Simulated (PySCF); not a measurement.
# As³⁺: the SCF solver's settings, part 2 of 2

PySCF 2.14.0; each run moves one setting of the base script, with the edits that it forces. The steps go on from the part before.

### 5 Convergence threshold 1e-13 hartree

Variant 3 changes convergence threshold: default → 1e-13 hartree.

input.py

```python
from pyscf import gto, scf, cc

mol = gto.M(
    atom='As 0 0 0',
    basis='jorge-dzp-dkh',
    charge=3,
    spin=0,
    symmetry=True,
    verbose=4,
)
mf = scf.RHF(mol)
mf = mf.sfx2c1e()
mf.conv_tol = 1e-13
mf.kernel()
mycc = cc.CCSD(mf, frozen=9)
mycc.kernel()
mycc.ccsd_t()
mf.dip_moment()
print('orbital energies (hartree):', mf.mo_energy[..., max(0, mol.nelec[1]-3):mol.nelec[0]+3].round(4))
```

The run is started by

```bash
$ OMP_NUM_THREADS=1 python input.py
```

The program printed:

```text
PySCF version 2.14.0

[INPUT] verbose = 4
[INPUT] num. atoms = 1
[INPUT] num. electrons = 30
[INPUT] charge = 3
[INPUT] spin (= nelec alpha-beta = 2S) = 0
[INPUT] symmetry True subgroup None
[INPUT] Mole.unit = angstrom
[INPUT] Symbol           X                Y                Z      unit          X                Y                Z       unit  Magmom
[INPUT]  1 As     0.000000000000   0.000000000000   0.000000000000 AA    0.000000000000   0.000000000000   0.000000000000 Bohr   0.0

nuclear repulsion = 0
point group symmetry = SO3
symmetry origin: [0. 0. 0.]
symmetry axis x: [1. 0. 0.]
symmetry axis y: [0. 1. 0.]
symmetry axis z: [0. 0. 1.]
num. orbitals of irrep s+0 = 8
num. orbitals of irrep p-1 = 6
num. orbitals of irrep p+0 = 6
num. orbitals of irrep p+1 = 6
num. orbitals of irrep d-2 = 2
num. orbitals of irrep d-1 = 2
num. orbitals of irrep d+0 = 2
num. orbitals of irrep d+1 = 2
num. orbitals of irrep d+2 = 2
num. orbitals of irrep f-3 = 1
num. orbitals of irrep f-2 = 1
num. orbitals of irrep f-1 = 1
num. orbitals of irrep f+0 = 1
num. orbitals of irrep f+1 = 1
num. orbitals of irrep f+2 = 1
num. orbitals of irrep f+3 = 1
number of shells = 17
number of NR pGTOs = 83
number of NR cGTOs = 43
basis = jorge-dzp-dkh
ecp = {}

******** <class 'pyscf.x2c.sfx2c1e.sfX2C1eSymAdaptedRHF'> ********
method = sfX2C1eSymAdaptedRHF
initial guess = minao
damping factor = 0
level_shift factor = 0
DIIS = <class 'pyscf.scf.diis.CDIIS'>
diis_start_cycle = 1
diis_space = 8
diis_damp = 0
SCF conv_tol = 1e-13
SCF conv_tol_grad = None
SCF max_cycles = 50
direct_scf = True
direct_scf_tol = 1e-13

******** <class 'pyscf.x2c.sfx2c1e.SpinFreeX2CHelper'> ********
approx = 1e
xuncontract = 1
Freeze 0 electrons in irreps []
    30 free electrons in irreps s+0 p-1 p+0 p+1 d-2 d-1 d+0 d+1 d+2 f-3 f-2 f-1 f+0 f+1 f+2 f+3
Set gradient conv threshold to 3.16228e-07
Initial guess from minao.
init E= -2258.52305316889
HOMO (s+0) = -0.711687803944983  LUMO (p+1) = -0.157911395649286  gap/eV = 15.06902
cycle= 1 E= -2256.84410061302  delta_E= 1.68  |g|= 0.416  |ddm|= 1.35
HOMO (s+0) = -1.7887965001492  LUMO (p+1) = -1.03453815930774  gap/eV = 20.52441
cycle= 2 E= -2256.8961849297  delta_E= -0.0521  |g|= 0.223  |ddm|=  1.5
HOMO (s+0) = -1.77003233855345  LUMO (p+1) = -1.00668472469164  gap/eV = 20.77175
cycle= 3 E= -2256.89944354098  delta_E= -0.00326  |g|= 0.0409  |ddm|= 0.171
HOMO (s+0) = -1.76464515988675  LUMO (p+1) = -0.993713784309811  gap/eV = 20.97811
cycle= 4 E= -2256.89977826153  delta_E= -0.000335  |g|= 0.00807  |ddm|= 0.15
HOMO (s+0) = -1.76431182222285  LUMO (p+1) = -0.993286134691147  gap/eV = 20.98068
cycle= 5 E= -2256.89978230281  delta_E= -4.04e-06  |g|= 0.000162  |ddm|= 0.0141
HOMO (s+0) = -1.7642957390085  LUMO (p+1) = -0.993263400776932  gap/eV = 20.98086
cycle= 6 E= -2256.89978230511  delta_E= -2.3e-09  |g|= 7.24e-06  |ddm|= 0.000393
HOMO (s+0) = -1.76429659683362  LUMO (p+1) = -0.993262595026309  gap/eV = 20.98090
cycle= 7 E= -2256.89978230511  delta_E= -2.27e-12  |g|= 4.94e-07  |ddm|= 2.94e-06
HOMO (s+0) = -1.76429657364201  LUMO (p+1) = -0.993262584212886  gap/eV = 20.98090
cycle= 8 E= -2256.89978230511  delta_E=    0  |g|= 3.67e-09  |ddm|= 5.14e-07
HOMO (s+0) = -1.76429657323683  LUMO (p+1) = -0.993262584432784  gap/eV = 20.98090
Extra cycle  E= -2256.89978230511  delta_E= -1.36e-12  |g|= 1.46e-09  |ddm|= 3.67e-09
converged SCF energy = -2256.89978230511

******** <class 'pyscf.cc.ccsd.CCSD'> ********
CC2 = 0
CCSD nocc = 6, nmo = 34
frozen orbitals 9
max_cycle = 50
direct = 0
conv_tol = 1e-07
conv_tol_normt = 1e-05
diis_space = 6
diis_start_cycle = 0
diis_start_energy_diff = 1e+09
Init t2, MP2 energy = -2257.19689408718  E_corr(MP2) -0.297111782067229
Init E_corr(CCSD) = -0.297111782067227
cycle = 1  E_corr(CCSD) = -0.29028535744042  dE = 0.00682642463  norm(t1,t2) = 0.0379454
cycle = 2  E_corr(CCSD) = -0.294737482709533  dE = -0.00445212527  norm(t1,t2) = 0.013831
cycle = 3  E_corr(CCSD) = -0.29570008255623  dE = -0.000962599847  norm(t1,t2) = 0.00503703
cycle = 4  E_corr(CCSD) = -0.295948421604384  dE = -0.000248339048  norm(t1,t2) = 0.000456684
cycle = 5  E_corr(CCSD) = -0.295941504918003  dE = 6.91668638e-06  norm(t1,t2) = 3.86253e-05
cycle = 6  E_corr(CCSD) = -0.295940337376299  dE = 1.1675417e-06  norm(t1,t2) = 3.08085e-06
cycle = 7  E_corr(CCSD) = -0.295940470316352  dE = -1.32940053e-07  norm(t1,t2) = 3.93881e-07
cycle = 8  E_corr(CCSD) = -0.295940465401228  dE = 4.91512459e-09  norm(t1,t2) = 2.38399e-08
CCSD converged
E(CCSD) = -2257.195722770515  E_corr = -0.2959404654012278
CCSD(T) correction = -0.00350921359915221
Dipole moment(X, Y, Z, Debye): -0.00000, -0.00000,  0.00000
orbital energies (hartree): [-3.3311 -3.3311 -1.7643 -0.9933 -0.9933 -0.9933]
```

It took 1.3 s on 1 thread of Arm Neoverse V1, shared host.

This run: E(SCF) = -2256.899782 Eh (no change), 8 cycles, E(CCSD) − E(SCF) = -0.29594 Eh, (T) = -0.00351 Eh.

### 6 Point-group symmetry off

Variant 4 changes point-group symmetry: on → off.

input.py

```python
from pyscf import gto, scf, cc

mol = gto.M(
    atom='As 0 0 0',
    basis='jorge-dzp-dkh',
    charge=3,
    spin=0,
    verbose=4,
)
mf = scf.RHF(mol)
mf = mf.sfx2c1e()
mf.kernel()
mycc = cc.CCSD(mf, frozen=9)
mycc.kernel()
mycc.ccsd_t()
mf.dip_moment()
print('orbital energies (hartree):', mf.mo_energy[..., max(0, mol.nelec[1]-3):mol.nelec[0]+3].round(4))
```

The run is started by

```bash
$ OMP_NUM_THREADS=1 python input.py
```

The program printed:

```text
PySCF version 2.14.0

[INPUT] verbose = 4
[INPUT] num. atoms = 1
[INPUT] num. electrons = 30
[INPUT] charge = 3
[INPUT] spin (= nelec alpha-beta = 2S) = 0
[INPUT] symmetry False subgroup None
[INPUT] Mole.unit = angstrom
[INPUT] Symbol           X                Y                Z      unit          X                Y                Z       unit  Magmom
[INPUT]  1 As     0.000000000000   0.000000000000   0.000000000000 AA    0.000000000000   0.000000000000   0.000000000000 Bohr   0.0

nuclear repulsion = 0
number of shells = 17
number of NR pGTOs = 83
number of NR cGTOs = 43
basis = jorge-dzp-dkh
ecp = {}

******** <class 'pyscf.x2c.sfx2c1e.sfX2C1eRHF'> ********
method = sfX2C1eRHF
initial guess = minao
damping factor = 0
level_shift factor = 0
DIIS = <class 'pyscf.scf.diis.CDIIS'>
diis_start_cycle = 1
diis_space = 8
diis_damp = 0
SCF conv_tol = 1e-09
SCF conv_tol_grad = None
SCF max_cycles = 50
direct_scf = True
direct_scf_tol = 1e-13

******** <class 'pyscf.x2c.sfx2c1e.SpinFreeX2CHelper'> ********
approx = 1e
xuncontract = 1
Set gradient conv threshold to 3.16228e-05
Initial guess from minao.
init E= -2258.52305316889
  HOMO = -0.71168780394521  LUMO = -0.157911395653193  gap/eV = 15.06902
cycle= 1 E= -2256.84410061301  delta_E= 1.68  |g|= 0.416  |ddm|= 1.35
  HOMO = -1.7887965001492  LUMO = -1.03453815931311  gap/eV = 20.52441
cycle= 2 E= -2256.8961849297  delta_E= -0.0521  |g|= 0.223  |ddm|=  1.5
  HOMO = -1.77003233855345  LUMO = -1.00668472469697  gap/eV = 20.77175
cycle= 3 E= -2256.89944354098  delta_E= -0.00326  |g|= 0.0409  |ddm|= 0.171
  HOMO = -1.76464515988681  LUMO = -0.993713784315186  gap/eV = 20.97811
cycle= 4 E= -2256.89977826153  delta_E= -0.000335  |g|= 0.00807  |ddm|= 0.15
  HOMO = -1.76431182222296  LUMO = -0.993286134696459  gap/eV = 20.98068
cycle= 5 E= -2256.89978230281  delta_E= -4.04e-06  |g|= 0.000162  |ddm|= 0.0141
  HOMO = -1.7642957390085  LUMO = -0.993263400782313  gap/eV = 20.98086
cycle= 6 E= -2256.89978230511  delta_E= -2.3e-09  |g|= 7.24e-06  |ddm|= 0.000393
  HOMO = -1.76429659683373  LUMO = -0.993262595031587  gap/eV = 20.98090
cycle= 7 E= -2256.89978230511  delta_E= -1.82e-12  |g|= 4.94e-07  |ddm|= 2.94e-06
  HOMO = -1.76429658269473  LUMO = -0.993262593906673  gap/eV = 20.98090
Extra cycle  E= -2256.89978230511  delta_E= -4.55e-13  |g|= 1.38e-07  |ddm|= 4.59e-07
converged SCF energy = -2256.89978230511

******** <class 'pyscf.cc.ccsd.CCSD'> ********
CC2 = 0
CCSD nocc = 6, nmo = 34
frozen orbitals 9
max_cycle = 50
direct = 0
conv_tol = 1e-07
conv_tol_normt = 1e-05
diis_space = 6
diis_start_cycle = 0
diis_start_energy_diff = 1e+09
Init t2, MP2 energy = -2257.19689408601  E_corr(MP2) -0.297111780897271
Init E_corr(CCSD) = -0.297111780897273
cycle = 1  E_corr(CCSD) = -0.290285357993388  dE = 0.0068264229  norm(t1,t2) = 0.0379149
cycle = 2  E_corr(CCSD) = -0.294737482914713  dE = -0.00445212492  norm(t1,t2) = 0.0138222
cycle = 3  E_corr(CCSD) = -0.295701360006911  dE = -0.000963877092  norm(t1,t2) = 0.00503686
cycle = 4  E_corr(CCSD) = -0.295948272721196  dE = -0.000246912714  norm(t1,t2) = 0.00045136
cycle = 5  E_corr(CCSD) = -0.295941521316643  dE = 6.75140455e-06  norm(t1,t2) = 3.84972e-05
cycle = 6  E_corr(CCSD) = -0.295940336249994  dE = 1.18506665e-06  norm(t1,t2) = 3.0592e-06
cycle = 7  E_corr(CCSD) = -0.29594047116173  dE = -1.34911736e-07  norm(t1,t2) = 3.90532e-07
cycle = 8  E_corr(CCSD) = -0.295940465814648  dE = 5.34708278e-09  norm(t1,t2) = 2.40712e-08
CCSD converged
E(CCSD) = -2257.195722770926  E_corr = -0.2959404658146475
CCSD(T) correction = -0.00350921328037155
Dipole moment(X, Y, Z, Debye):  0.00000, -0.00000,  0.00000
orbital energies (hartree): [-3.3311 -3.3311 -1.7643 -0.9933 -0.9933 -0.9933]
```

Wall time 1.3 s (1 thread of Arm Neoverse V1, shared host).

This run: E(SCF) = -2256.899782 Eh (no change), 7 cycles, E(CCSD) − E(SCF) = -0.29594 Eh, (T) = -0.00351 Eh.

### 7 All runs together

What follows sums up all 2 parts.

| run | E(SCF) (hartree) | from base (eV) | cycles | gap (eV) | after the SCF |
| --- | --- | --- | --- | --- | --- |
| base | -2256.899782 | 0 | 7 | 20.98 | CCSD(T) correlation -8.148 eV, core frozen |
| DIIS space off | -2256.899782 | 0.0000 | 17 | 20.98 | CCSD(T) correlation -8.148 eV, core frozen |
| DIIS space 12 | -2256.899782 | 0.0000 | 7 | 20.98 | CCSD(T) correlation -8.148 eV, core frozen |
| convergence threshold 1e-13 hartree | -2256.899782 | 0.0000 | 8 | 20.98 | CCSD(T) correlation -8.148 eV, core frozen |
| point-group symmetry off | -2256.899782 | 0.0000 | 7 | 20.98 | CCSD(T) correlation -8.148 eV, core frozen |

Wall time on 1 thread of Arm Neoverse V1, shared host, start-up included: base 1.3 s; DIIS space off 1.4 s; DIIS space 12 1.3 s; convergence threshold 1e-13 hartree 1.3 s; point-group symmetry off 1.3 s.

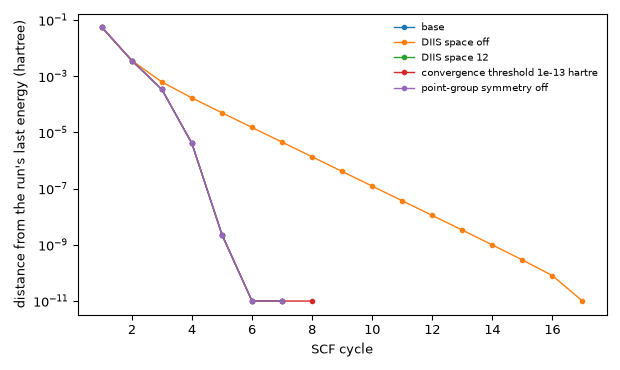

How each run approaches its own final energy.

What this shows: No change of the SCF energy comes from DIIS space off or DIIS space 12 or convergence threshold 1e-13 hartree or point-group symmetry off. The base needs 7 cycles and the run with DIIS space off needs 17. The cycles with DIIS space 12 repeat those of the base digit for digit, so the setting never acted.
